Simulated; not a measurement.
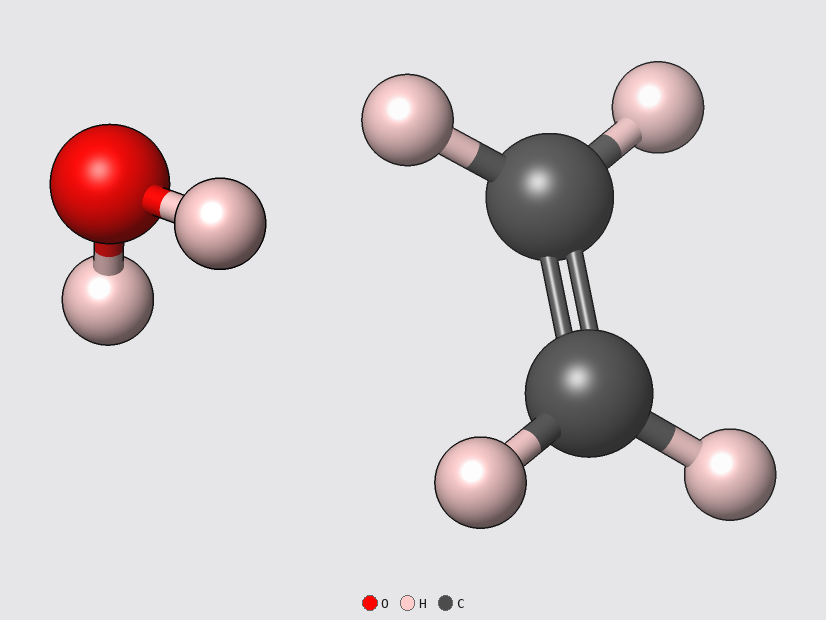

The computed structure is the end point of a PBE-D4/def2-SVP optimisation. No frequency run is at hand to confirm it as a minimum. Level of theory: RKS PBE-D4/def2-SVP.

**What is the dispersion correction?**

−8.4 kJ/mol.

**Give the dipole moment at this level.**

1.65 D.

Cost: the run behind this (9 atoms in its input) took 24 s of wall time on 2 threads of Arm Neoverse V1. The host was shared, so the time is rough. The program was a development build.
